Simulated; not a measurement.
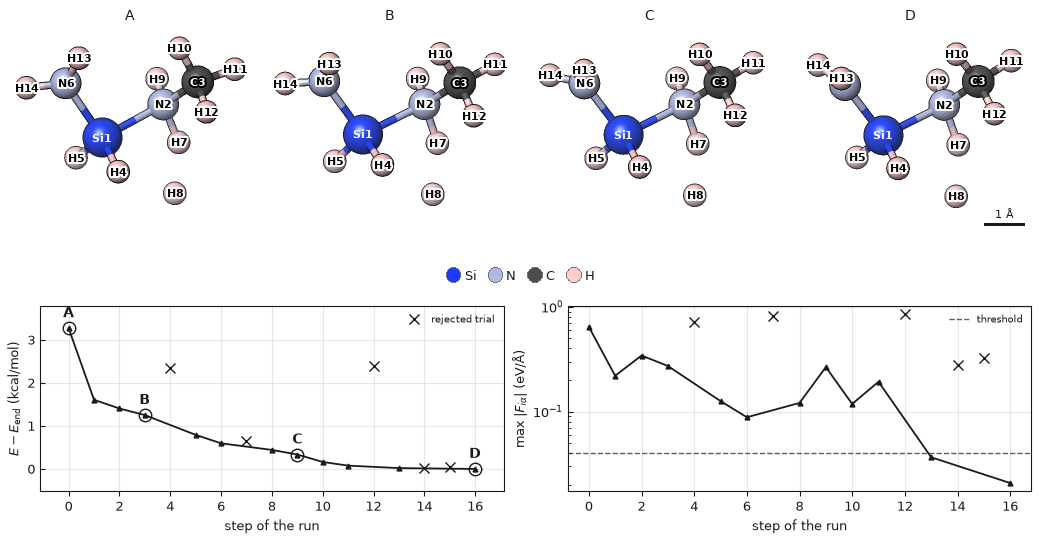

Frames of a constrained relaxation of CH10N2Si, marked on the history of the run. Style: ball-and-stick. Shown at a tilt.

The reaction that was planned forms Si1–H8, N2–H7 and breaks Si1–N2, H7–H8 (atoms numbered from 1 in input order).

Method: RKS PBE0-D4/def2-SVP. Settings: held fixed: the distance between atoms 1 (Si) and 8 (H), the distance between atoms 2 (N) and 7 (H), the distance between atoms 1 (Si) and 2 (N), the distance between atoms 7 (H) and 8 (H), counting from 1; force threshold 0.04 eV/Å; at most 150 steps.

Q: What happens along the run?

A: Over 11 accepted moves (16 points after the start) the energy falls by 3.27 kcal/mol. The largest force component left free by the constraints goes from 0.64 to 0.021 eV/Å. The line search rejected the trial steps at points 4, 7, 12, 14, 15 of the run, counted from 0. The forces were under the threshold at step 13 (counted from 0), but the run went on from there. The largest move after the best rigid fit is that of H13, 0.83 Å. By element the largest moves are H 0.83 Å, N 0.19 Å, C 0.08 Å, Si 0.06 Å. Near-neighbour distances that change, for instance: Si1–H5 1.443 → 1.480 Å, Si1–H4 1.451 → 1.478 Å, C3–H10 1.092 → 1.102 Å, N2–H9 1.015 → 1.022 Å. Among the angles between lasting bonds that change: H4–Si1–N6 115.4° → 105.9°, N2–Si1–N6 99.7° → 106.8°, Si1–N6–H14 118.3° → 124.0°. The run took 15 s on 8 threads of Arm Neoverse V2 (shared host). From step 0 to 3: H13 moves most (0.35 Å), energy −2.02 kcal/mol. From step 3 to 9: H14 moves most (0.29 Å), energy −0.92 kcal/mol. From step 9 to 16: H14 moves most (0.34 Å), energy −0.34 kcal/mol.

```json
{"step": "0", "E − E(0), kcal/mol": "0.00", "largest force component, eV/Å": "0.6418", "note": ""}
{"step": "1", "E − E(0), kcal/mol": "-1.66", "largest force component, eV/Å": "0.2194", "note": ""}
{"step": "2", "E − E(0), kcal/mol": "-1.86", "largest force component, eV/Å": "0.3422", "note": ""}
{"step": "3", "E − E(0), kcal/mol": "-2.02", "largest force component, eV/Å": "0.2721", "note": ""}
{"step": "4", "E − E(0), kcal/mol": "-0.93", "largest force component, eV/Å": "0.7137", "note": "rejected"}
{"step": "5", "E − E(0), kcal/mol": "-2.48", "largest force component, eV/Å": "0.1258", "note": ""}
{"step": "6", "E − E(0), kcal/mol": "-2.67", "largest force component, eV/Å": "0.0881", "note": ""}
{"step": "7", "E − E(0), kcal/mol": "-2.62", "largest force component, eV/Å": "0.8104", "note": "rejected"}
{"step": "8", "E − E(0), kcal/mol": "-2.83", "largest force component, eV/Å": "0.1207", "note": ""}
{"step": "9", "E − E(0), kcal/mol": "-2.93", "largest force component, eV/Å": "0.2654", "note": ""}
{"step": "10", "E − E(0), kcal/mol": "-3.11", "largest force component, eV/Å": "0.1181", "note": ""}
{"step": "11", "E − E(0), kcal/mol": "-3.19", "largest force component, eV/Å": "0.1923", "note": ""}
{"step": "12", "E − E(0), kcal/mol": "-0.88", "largest force component, eV/Å": "0.8496", "note": "rejected"}
{"step": "13", "E − E(0), kcal/mol": "-3.25", "largest force component, eV/Å": "0.0366", "note": ""}
{"step": "14", "E − E(0), kcal/mol": "-3.24", "largest force component, eV/Å": "0.2809", "note": "rejected"}
{"step": "15", "E − E(0), kcal/mol": "-3.23", "largest force component, eV/Å": "0.3246", "note": "rejected"}
{"step": "16", "E − E(0), kcal/mol": "-3.27", "largest force component, eV/Å": "0.0208", "note": ""}
```
